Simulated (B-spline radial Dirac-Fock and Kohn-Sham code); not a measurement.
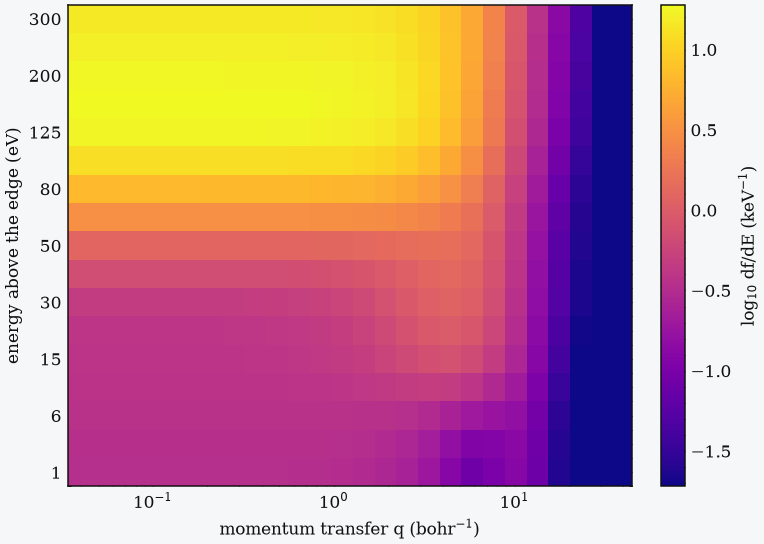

The generalised oscillator strength of one subshell against momentum transfer and energy above the edge (a Bethe surface; one row an energy, not to scale). The figure is for atomic Sg, N7 (4f7/2) edge at 771.0 eV (a computed orbital energy). Level of theory: first Born approximation, a Dirac–Hartree–Slater potential with a Latter tail, continuum alone (no white lines); calculated with a radial B-spline solver.

Is there a maximum at finite q at 65 eV above the edge?

No marked one: the strength stays within 10 % of its optical limit until it falls off.
